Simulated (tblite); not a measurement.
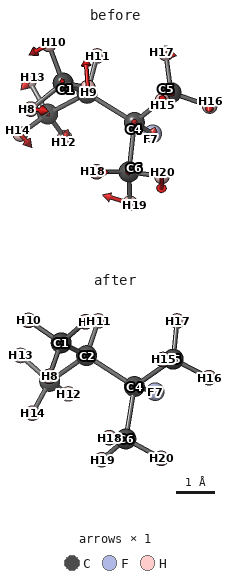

The structure of C$_{6}$H$_{13}$F before (top) and after (bottom) a relaxation, at one scale. The red arrows give the displacements, at their true length.

A ball-and-stick model, seen from a free direction.

Computed with tblite, GFN2-xTB geometry optimisation, gas phase. 

Question: What changed between the two?

Answer: An H atom moves most after the best rigid fit: 0.86 Å. Largest moves by element: H 0.86 Å, F 0.23 Å, C 0.17 Å. Near-neighbour distances that change, for instance: C–C 1.493 → 1.543 Å, C–H 1.125 → 1.087 Å, C–C 1.500 → 1.526 Å, C–F 1.379 → 1.404 Å. Among the angles between lasting bonds that change: C–C–F 113.6° → 105.9°, C–C–C 104.5° → 110.9°, C–C–F 112.3° → 106.1°. Groups turn about C–C by about 40°, C–C by about 40°, C–C by about 25°. After 93 geometry steps the energy has fallen by 0.794 eV. Cost: 0.83 s on 1 thread of Arm Neoverse N1, with other jobs on the host.
